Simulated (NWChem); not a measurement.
## Excited-state calculation of CH3FO (part 1 of 2)

The run: excited-state calculation of CH3FO. Method and program: TDA (B3LYP)/6-311+G**, RKS (NWChem 7.3.0).

The geometry comes from this level: PBE0-D4/def2-TZVP.

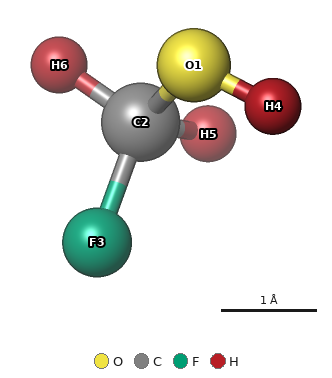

Fig. 1: The structure as given in the input (ball-and-stick view, seen at a tilt; atoms are numbered from 1 in the order of the input). Bond lengths as drawn: C–F 1.38 Å, C–H 1.09 to 1.10 Å, C–O 1.37 Å and H–O 0.96 Å.

### Summary

| quantity | value |
| --- | --- |
| outcome | converged |
| total energy | −215.044333 hartree |
| basis functions | 84 |
| dipole moment | 1.99 D |
| lowest excitation | 7.62 eV |
| hardware | 1 thread of AMD EPYC (Zen 5), 16 GiB of memory available, shared host |
| wall time | 38 s |
| peak memory | 0.11 GiB |

### Input
```
start a
title "CH3FO B3LYP"
memory 2200 mb

geometry units angstroms noautosym nocenter noautoz
  O       -0.794000      -0.697200      -0.247400
  C        0.250200       0.049000       0.230800
  F       -0.094100       1.383200       0.323800
  H       -0.928700      -0.495100      -1.178000
  H        1.136800       0.004900      -0.412500
  H        0.472100      -0.308800       1.237300
end

basis spherical bse
  * library 6-311+G**
end

dft
  xc b3lyp
  grid medium
  convergence energy 1e-08
  maxiter 100
  mulliken
  noprint "final vectors analysis"
end

tddft
  cis
  nroots 4
  notriplet
end

task tddft energy
```

Launched with:
```bash
nwchem a.nw > a.out
```

### Output
```
Northwest Computational Chemistry Package (NWChem) 7.3.0
             --------------------------------------------------------

           Job information
           ---------------

    nwchem branch   = 7.3.0
    use scalapack   = T
    input           = a.nw
    prefix          = a.
    data base       = ./a.db
    status          = startup
    nproc           =        1

           Memory information
           ------------------

    heap     =     72089598 doubles =      550.0 Mbytes
    stack    =     72089595 doubles =      550.0 Mbytes
    global   =    144179200 doubles =     1100.0 Mbytes (distinct from heap & stack)
    total    =    288358393 doubles =     2200.0 Mbytes
    verify   = yes
    hardfail = no

           Directory information
           ---------------------

  0 permanent = .
  0 scratch   = .

                                NWChem Input Module
                                -------------------

                                    CH3FO B3LYP
                                    -----------

 Scaling coordinates for geometry "geometry" by  1.889725989
 (inverse scale =  0.529177249)

                             Geometry "geometry" -> ""
                             -------------------------

 Output coordinates in angstroms (scale by  1.889725989 to convert to a.u.)

  No.       Tag          Charge          X              Y              Z
 ---- ---------------- ---------- -------------- -------------- --------------
    1 O                    8.0000    -0.79400000    -0.69720000    -0.24740000
    2 C                    6.0000     0.25020000     0.04900000     0.23080000
    3 F                    9.0000    -0.09410000     1.38320000     0.32380000
    4 H                    1.0000    -0.92870000    -0.49510000    -1.17800000
    5 H                    1.0000     1.13680000     0.00490000    -0.41250000
    6 H                    1.0000     0.47210000    -0.30880000     1.23730000

      Atomic Mass
      -----------

      O                 15.994910
      C                 12.000000
      F                 18.998400
      H                  1.007825

 Effective nuclear repulsion energy (a.u.)      79.4403309269

            Nuclear Dipole moment (a.u.)
            ----------------------------
        X                 Y               Z
 ---------------- ---------------- ----------------
    -9.4817001477    12.0303735885     3.7163351291

            XYZ format geometry
            -------------------
     6
 geometry
 O                    -0.79400000    -0.69720000    -0.24740000
 C                     0.25020000     0.04900000     0.23080000
 F                    -0.09410000     1.38320000     0.32380000
 H                    -0.92870000    -0.49510000    -1.17800000
 H                     1.13680000     0.00490000    -0.41250000
 H                     0.47210000    -0.30880000     1.23730000

 ==============================================================================
                                internuclear distances
 ------------------------------------------------------------------------------
       center one      |      center two      | atomic units |  angstroms
 ------------------------------------------------------------------------------
    2 C                |   1 O                |     2.58820  |     1.36961
    3 F                |   2 C                |     2.60979  |     1.38104
    4 H                |   1 O                |     1.81749  |     0.96177
    5 H                |   2 C                |     2.07168  |     1.09628
    6 H                |   2 C                |     2.06171  |     1.09101
 ------------------------------------------------------------------------------
                         number of included internuclear distances:          5
 ==============================================================================

 ==============================================================================
                                 internuclear angles
 ------------------------------------------------------------------------------
        center 1       |       center 2       |       center 3       |  degrees
 ------------------------------------------------------------------------------
    2 C                |   1 O                |   4 H                |   109.28
    1 O                |   2 C                |   3 F                |   111.09
    1 O                |   2 C                |   5 H                |   112.94
    1 O                |   2 C                |   6 H                |   107.37
    3 F                |   2 C                |   5 H                |   106.26
    3 F                |   2 C                |   6 H                |   107.78
    5 H                |   2 C                |   6 H                |   111.33
 ------------------------------------------------------------------------------
                            number of included internuclear angles:          7
 ==============================================================================

 Summary of "ao basis" -> "" (spherical)
 ------------------------------------------------------------------------------
       Tag                 Description            Shells   Functions and Types
 ---------------- ------------------------------  ------  ---------------------
 *                         6-311+G**                  on all atoms

                                 NWChem DFT Module
                                 -----------------

                                    CH3FO B3LYP

                      Basis "ao basis" -> "ao basis" (spherical)
                      -----
  [basis functions not shown]

 Summary of "ao basis" -> "ao basis" (spherical)
 ------------------------------------------------------------------------------
       Tag                 Description            Shells   Functions and Types
 ---------------- ------------------------------  ------  ---------------------
 O                         6-311+G**                10       22   5s4p1d
 C                         6-311+G**                10       22   5s4p1d
 F                         6-311+G**                10       22   5s4p1d
 H                         6-311+G**                 4        6   3s1p

 Summary of "ao basis" -> "ao basis" (spherical)
 ------------------------------------------------------------------------------
       Tag                 Description            Shells   Functions and Types
 ---------------- ------------------------------  ------  ---------------------
 O                         6-311+G**                10       22   5s4p1d
 C                         6-311+G**                10       22   5s4p1d
 F                         6-311+G**                10       22   5s4p1d
 H                         6-311+G**                 4        6   3s1p

  Caching 1-el integrals
  itol2e modified to match energy
  convergence criterion.
  tol_rho modified to match energy
  convergence criterion.

            General Information
            -------------------
          SCF calculation type: DFT
          Wavefunction type:  closed shell.
          No. of atoms     :     6
          No. of electrons :    26
           Alpha electrons :    13
            Beta electrons :    13
          Charge           :     0
          Spin multiplicity:     1
          Use of symmetry is: off; symmetry adaption is: off
          Maximum number of iterations: 100
          AO basis - number of functions:    84
                     number of shells:    42
          Convergence on energy requested:  1.00D-08
          Convergence on density requested:  1.00D-05
          Convergence on gradient requested:  5.00D-04

              XC Information
              --------------
                         B3LYP Method XC Potential
                     Hartree-Fock (Exact) Exchange  0.200
                        Slater Exchange Functional  0.800 local
                    Becke 1988 Exchange Functional  0.720 non-local
              Lee-Yang-Parr Correlation Functional  0.810
                  VWN I RPA Correlation Functional  0.190 local

             Grid Information
             ----------------
          Grid used for XC integration:  medium
          Radial quadrature: Mura-Knowles
          Angular quadrature: Lebedev.
          Tag              B.-S. Rad. Rad. Pts. Rad. Cut. Ang. Pts.
          ---              ---------- --------- --------- ---------
          O                   0.60       49           9.0       434
          C                   0.70       49           8.0       434
          F                   0.50       49           9.0       434
          H                   0.35       45          10.0       434
          Grid pruning is: on
          Number of quadrature shells:   282
          Spatial weights used:  Erf1

          Convergence Information
          -----------------------
          Convergence aids based upon iterative change in
          total energy or number of iterations.
          Levelshifting, if invoked, occurs when the
          HOMO/LUMO gap drops below (HL_TOL):  1.00D-02
          DIIS, if invoked, will attempt to extrapolate
          using up to (NFOCK): 10 stored Fock matrices.

                    Damping( 0%)  Levelshifting(0.5)       DIIS
                  --------------- ------------------- ---------------
          dE  on:    start            ASAP                start
          dE off:    2 iters        100 iters           100 iters

      Screening Tolerance Information
      -------------------------------
          Density screening/tol_rho:  1.00D-11
          AO Gaussian exp screening on grid/accAOfunc:  18
          CD Gaussian exp screening on grid/accCDfunc:  20
          XC Gaussian exp screening on grid/accXCfunc:  20
          Schwarz screening/accCoul:  1.00D-09

      Superposition of Atomic Density Guess
      -------------------------------------

 Sum of atomic energies:        -213.35420452

      Non-variational initial energy
      ------------------------------

 Total energy =    -214.409302
 1-e energy   =    -451.532851
 2-e energy   =     157.683219
 HOMO         =      -0.386399
 LUMO         =       0.049063

   Time after variat. SCF:      0.1

     ---------------------------------------------
      Total Density - Mulliken Population Analysis
     ---------------------------------------------

    Atom       Charge   Shell Charges
 -----------   ------   -------------------------------------------------------
    1 O    8     8.56   1.08  0.91  0.99  1.02  2.24  0.77  1.56 -0.07  0.04  0.01
    2 C    6     5.74   1.10  0.89  0.44  0.75  1.25  0.47  0.61  0.04  0.05  0.14
    3 F    9     9.37   1.08  0.92  1.19  1.10  2.51  0.85  1.75 -0.07  0.03  0.00
    4 H    1     0.61   0.21  0.28  0.07  0.05
    5 H    1     0.86   0.25  0.46  0.13  0.02
    6 H    1     0.86   0.26  0.46  0.12  0.02
   Time prior to 1st pass:      0.1
```
